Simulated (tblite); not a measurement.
## C6H8AlFO2: geometry relaxation (part 1 of 2)

The run: geometry relaxation of C6H8AlFO2. Method and program: GFN2-xTB geometry optimisation, gas phase (tblite 0.8.0).

It belongs to a series of runs on one base structure; here: H on Al replaced by CH3.

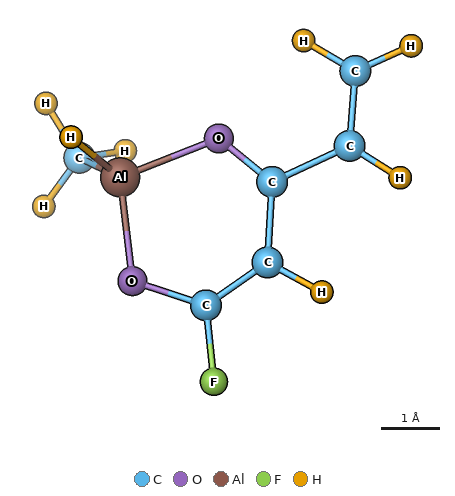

Figure 1. The input geometry (ball-and-stick view, seen at a tilt). Sticks mark near contacts.

Key numbers:

- outcome: converged
- total energy: −841.2993 eV
- hardware: 1 CPU thread, shared host
- wall time: 0.84 s
- peak memory: 0.18 GiB

Input:
```
{"job": {"kind": "relax", "xc": "GFN2-xTB", "basis": "xTB"}, "charge": 0, "multiplicity": 1}
C     -2.549800    -1.711100    -0.168700
C     -2.379200    -0.388600    -0.193500
C     -1.029700     0.161800     0.142500
O     -0.162200    -0.675300     0.402200
Al     1.549000    -0.098200     0.838500
C      2.821700    -0.886900    -0.462200
O      1.443000     1.757800     0.708600
C      0.213200     2.276700     0.367400
F      0.152100     3.642100     0.281500
C     -0.875900     1.587900     0.117900
H     -3.525000    -2.091300    -0.403700
H     -1.701300    -2.311700     0.088900
H     -3.216200     0.242700    -0.424200
H      1.848400    -0.543700     2.333000
H      3.619200    -0.161700    -0.702300
H      2.319200    -1.145600    -1.386700
H      3.235400    -1.826200    -0.024600
H     -1.770700     2.177600    -0.150900
```

The first line tells a small driver script what to run in tblite; the rest is the geometry in Å.

Run as:
```bash
OMP_NUM_THREADS=1 python <driver script> task.json out
```

What the program printed:
```
step      E/eV     max force
  0    -840.27383    5.404
  1    -840.75313    2.391
  2    -840.88961    1.385
  3    -841.04600    1.531
  4    -841.11059    0.983
  5    -841.17588    0.587
  6    -841.20840    0.520
  7    -841.23302    0.481
  8    -841.24834    0.331
  9    -841.25779    0.224
 10    -841.26497    0.242
 11    -841.27032    0.169
 12    -841.27411    0.172
 13    -841.27697    0.139
 14    -841.27915    0.128
 15    -841.28129    0.120
 16    -841.28344    0.127
 17    -841.28505    0.117
 18    -841.28588    0.063
 19    -841.28632    0.047
 20    -841.28672    0.052
 21    -841.28720    0.067
 22    -841.28775    0.074
 23    -841.28829    0.057
 24    -841.28877    0.048
 25    -841.28915    0.042
 26    -841.28945    0.047
 27    -841.28970    0.044
 28    -841.28993    0.043
 29    -841.29021    0.041
 30    -841.29055    0.047
 31    -841.29085    0.046
 32    -841.29104    0.031
 33    -841.29114    0.023
 34    -841.29122    0.025
 35    -841.29130    0.024
 36    -841.29139    0.028
 37    -841.29148    0.025
 38    -841.29156    0.023
 39    -841.29164    0.025
 40    -841.29172    0.024
 41    -841.29180    0.031
 42    -841.29189    0.026
 43    -841.29198    0.024
 44    -841.29206    0.026
 45    -841.29214    0.025
 46    -841.29223    0.031
 47    -841.29238    0.033
 48    -841.29261    0.054
 49    -841.29290    0.063
 50    -841.29321    0.057
 51    -841.29353    0.054
 52    -841.29388    0.053
 53    -841.29422    0.047
 54    -841.29447    0.040
 55    -841.29459    0.024
 56    -841.29469    0.031
 57    -841.29480    0.035
 58    -841.29497    0.042
 59    -841.29515    0.045
 60    -841.29531    0.042
 61    -841.29548    0.042
 62    -841.29570    0.038
 63    -841.29594    0.040
 64    -841.29617    0.039
 65    -841.29643    0.037
 66    -841.29668    0.034
 67    -841.29688    0.024
 68    -841.29701    0.021
 69    -841.29709    0.018
 70    -841.29715    0.023
 71    -841.29721    0.025
 72    -841.29726    0.019
 73    -841.29734    0.020
 74    -841.29739    0.024
 75    -841.29750    0.023
 76    -841.29757    0.020
 77    -841.29761    0.016
 78    -841.29763    0.018
 79    -841.29766    0.020
 80    -841.29771    0.018
 81    -841.29775    0.014
 82    -841.29778    0.010
 83    -841.29780    0.011
 84    -841.29783    0.014
 85    -841.29788    0.018
 86    -841.29796    0.022
 87    -841.29806    0.023
 88    -841.29814    0.025
 89    -841.29821    0.023
 90    -841.29828    0.018
 91    -841.29836    0.019
 92    -841.29844    0.020
 93    -841.29851    0.016
 94    -841.29856    0.014
 95    -841.29860    0.013
 96    -841.29862    0.032
 97    -841.29867    0.016
 98    -841.29871    0.010
 99    -841.29874    0.011
100    -841.29876    0.011
101    -841.29879    0.012
102    -841.29882    0.013
103    -841.29886    0.011
104    -841.29889    0.015
105    -841.29892    0.018
106    -841.29895    0.016
107    -841.29898    0.011
108    -841.29901    0.012
109    -841.29904    0.012
110    -841.29907    0.012
111    -841.29909    0.012
112    -841.29912    0.012
113    -841.29915    0.013
114    -841.29917    0.012
115    -841.29920    0.012
116    -841.29924    0.014
117    -841.29927    0.015
118    -841.29929    0.013
119    -841.29931    0.010
120    -841.29932    0.007
```

Trajectory as extended XYZ (Å, eV, eV/Å), 12 of the 121 frames kept, from step=0 to step=120:
```
18
Properties=species:S:1:pos:R:3:forces:R:3 step=0 energy=-840.27383
C    -2.5498   -1.7111   -0.1687   -0.1750   0.6520  -0.0720
C    -2.3792   -0.3886   -0.1935    0.6210   0.0750   0.2430
C    -1.0297    0.1618    0.1425   -2.3800   1.0520  -0.7150
O    -0.1622   -0.6753    0.4022    2.0460  -0.0530   0.6980
Al    1.5490   -0.0982    0.8385    1.3210  -0.0440   0.8130
C     2.8217   -0.8869   -0.4622   -0.0930  -0.0730   0.2870
O     1.4430    1.7578    0.7086   -3.9280   0.8270  -1.0180
C     0.2132    2.2767    0.3674    5.2220   0.3910   1.3360
F     0.1521    3.6421    0.2815    0.3740  -1.3070   0.1790
C    -0.8759    1.5879    0.1179   -3.0500  -0.8200  -0.7570
H    -3.5250   -2.0913   -0.4037    0.1100  -0.4760   0.0530
H    -1.7013   -2.3117    0.0889   -0.1220  -0.4850  -0.0330
H    -3.2162    0.2427   -0.4242    0.1230   0.4140  -0.0380
H     1.8484   -0.5437    2.3330   -0.5720   0.2650  -0.3260
H     3.6192   -0.1617   -0.7023   -0.1170  -0.5460   0.0900
H     2.3192   -1.1456   -1.3867    0.1950  -0.2460  -0.4670
H     3.2354   -1.8262   -0.0246   -0.0650   0.8110  -0.4400
H    -1.7707    2.1776   -0.1509    0.4920  -0.4390   0.1660
18
Properties=species:S:1:pos:R:3:forces:R:3 step=11 energy=-841.27032
C    -2.5558   -1.7123   -0.1672    0.0040  -0.0410   0.0020
C    -2.3682   -0.3960   -0.1778   -0.0720   0.0430  -0.0100
C    -1.0873    0.2314    0.1411   -0.0060  -0.0930   0.0160
O    -0.0945   -0.4994    0.4605    0.1270   0.0120   0.0690
Al    1.6338   -0.1686    0.9079   -0.1190  -0.0350  -0.0570
C     2.8360   -0.8757   -0.5053    0.0040   0.0040   0.0430
O     1.2923    1.6575    0.7051    0.0180  -0.0590   0.0390
C     0.2241    2.2071    0.3837    0.0950   0.0420   0.0440
F     0.2689    3.5538    0.3175    0.0530   0.0750   0.0100
C    -0.9894    1.6275    0.0858   -0.0620  -0.1190   0.0130
H    -3.5082   -2.1631   -0.3968    0.0670   0.0590   0.0030
H    -1.7419   -2.3773    0.0767   -0.0120   0.0180   0.0070
H    -3.1564    0.2972   -0.4215   -0.1620  -0.0280  -0.0390
H     1.7485   -0.4426    2.4205   -0.0610   0.1110  -0.0670
H     3.6745   -0.2196   -0.7581    0.0050  -0.0460  -0.0210
H     2.3731   -1.1699   -1.4549    0.0330   0.0190   0.0620
H     3.2746   -1.7832   -0.0788    0.0820   0.0020  -0.0940
H    -1.8327    2.2396   -0.1748    0.0040   0.0350  -0.0200
18
Properties=species:S:1:pos:R:3:forces:R:3 step=22 energy=-841.28775
C    -2.5562   -1.7119   -0.1652   -0.0050   0.0130   0.0000
C    -2.3894   -0.3928   -0.1750    0.0230   0.0210  -0.0010
C    -1.1054    0.2326    0.1477    0.0460   0.0220   0.0050
O    -0.1098   -0.5023    0.4646    0.0230  -0.0100  -0.0130
Al    1.6231   -0.1917    0.8973   -0.0700   0.0200  -0.0140
C     2.8580   -0.8869   -0.5021   -0.0160   0.0080   0.0320
O     1.2970    1.6403    0.7140   -0.0220  -0.0380  -0.0340
C     0.2346    2.1976    0.3954   -0.0160  -0.0120  -0.0180
F     0.2952    3.5463    0.3277   -0.0110  -0.0210   0.0040
C    -0.9902    1.6262    0.0954    0.0440   0.0230   0.0060
H    -3.5008   -2.1663   -0.4048   -0.0210  -0.0320  -0.0050
H    -1.7380   -2.3669    0.0860    0.0090  -0.0020   0.0080
H    -3.1963    0.2786   -0.4280   -0.0040   0.0080   0.0060
H     1.7042   -0.3727    2.4180   -0.0020   0.0000   0.0220
H     3.6812   -0.2154   -0.7654   -0.0270   0.0060  -0.0020
H     2.3749   -1.1657   -1.4459    0.0210  -0.0030   0.0070
H     3.3289   -1.7961   -0.1176    0.0180   0.0000  -0.0240
H    -1.8199    2.2533   -0.1784    0.0110  -0.0050   0.0210
18
Properties=species:S:1:pos:R:3:forces:R:3 step=33 energy=-841.29114
C    -2.5568   -1.7077   -0.1636   -0.0120   0.0000   0.0000
C    -2.3929   -0.3878   -0.1769    0.0060  -0.0050   0.0060
C    -1.1045    0.2316    0.1395   -0.0060   0.0010   0.0080
O    -0.1118   -0.5128    0.4437   -0.0020   0.0120   0.0020
Al    1.6096   -0.2087    0.9011    0.0090   0.0110   0.0010
C     2.8558   -0.8938   -0.4913    0.0020   0.0010  -0.0010
O     1.3089    1.6207    0.6751   -0.0050  -0.0070  -0.0060
C     0.2448    2.1876    0.3838    0.0010   0.0060   0.0010
F     0.3080    3.5364    0.3377    0.0000   0.0000  -0.0060
C    -0.9855    1.6243    0.0957   -0.0040  -0.0050   0.0070
H    -3.4976   -2.1716   -0.4025   -0.0110  -0.0010   0.0080
H    -1.7343   -2.3571    0.0921   -0.0090   0.0100  -0.0150
H    -3.2002    0.2865   -0.4232    0.0100  -0.0190  -0.0070
H     1.6765   -0.3503    2.4294   -0.0120  -0.0110  -0.0070
H     3.6488   -0.1848   -0.7499   -0.0030   0.0080  -0.0050
H     2.3760   -1.1691   -1.4378    0.0060  -0.0060   0.0030
H     3.3666   -1.7920   -0.1351    0.0080   0.0040   0.0050
H    -1.8203    2.2548   -0.1540    0.0220   0.0000   0.0050
18
Properties=species:S:1:pos:R:3:forces:R:3 step=44 energy=-841.29206
C    -2.5629   -1.7079   -0.1631   -0.0080   0.0010  -0.0010
C    -2.3938   -0.3884   -0.1775   -0.0040  -0.0060   0.0070
C    -1.1056    0.2309    0.1409   -0.0020  -0.0100  -0.0020
O    -0.1132   -0.5137    0.4433    0.0070  -0.0020  -0.0100
Al    1.6080   -0.2111    0.9000    0.0110  -0.0130   0.0020
C     2.8615   -0.8913   -0.4888    0.0050   0.0020   0.0000
O     1.3166    1.6175    0.6600   -0.0070  -0.0150   0.0130
C     0.2493    2.1846    0.3800    0.0050   0.0000   0.0000
F     0.3140    3.5329    0.3300    0.0010   0.0150  -0.0050
C    -0.9842    1.6238    0.1031    0.0000  -0.0030  -0.0070
H    -3.5088   -2.1677   -0.3917    0.0050   0.0110  -0.0090
H    -1.7420   -2.3631    0.0832   -0.0100   0.0230   0.0060
H    -3.2000    0.2864   -0.4257    0.0040  -0.0090   0.0110
H     1.6530   -0.3620    2.4288    0.0020  -0.0010  -0.0100
H     3.6376   -0.1660   -0.7550   -0.0030   0.0040  -0.0040
H     2.3842   -1.1816   -1.4319    0.0020  -0.0050   0.0030
H     3.3929   -1.7768   -0.1309    0.0050   0.0100   0.0090
H    -1.8155    2.2597   -0.1413   -0.0110  -0.0010  -0.0030
18
Properties=species:S:1:pos:R:3:forces:R:3 step=55 energy=-841.29459
C    -2.5941   -1.6975   -0.1575   -0.0030  -0.0010  -0.0060
C    -2.4079   -0.3808   -0.1623   -0.0050   0.0010  -0.0090
C    -1.1094    0.2238    0.1387    0.0030   0.0030  -0.0020
O    -0.1127   -0.5287    0.4045   -0.0030  -0.0060   0.0030
Al    1.6034   -0.2318    0.8882    0.0070  -0.0230  -0.0010
C     2.8964   -0.8736   -0.4825    0.0010   0.0000   0.0000
O     1.3176    1.5986    0.6641   -0.0020  -0.0150  -0.0050
C     0.2563    2.1704    0.3710    0.0060   0.0070   0.0080
F     0.3365    3.5165    0.2896   -0.0090   0.0180   0.0130
C    -0.9830    1.6164    0.1089    0.0060   0.0100   0.0080
H    -3.5467   -2.1394   -0.3917   -0.0060  -0.0130   0.0180
H    -1.7819   -2.3645    0.0832    0.0010   0.0020  -0.0080
H    -3.2092    0.3042   -0.3961   -0.0070   0.0050  -0.0020
H     1.6024   -0.4188    2.4143    0.0160   0.0060  -0.0070
H     3.6062   -0.1013   -0.7989   -0.0070   0.0000   0.0020
H     2.4316   -1.2490   -1.4014    0.0030  -0.0080   0.0030
H     3.5023   -1.6941   -0.0901    0.0010   0.0120   0.0060
H    -1.8165    2.2559   -0.1183   -0.0010   0.0040  -0.0210
```

Hardware used: one thread of Arm Neoverse V2. The machine was shared with other jobs.
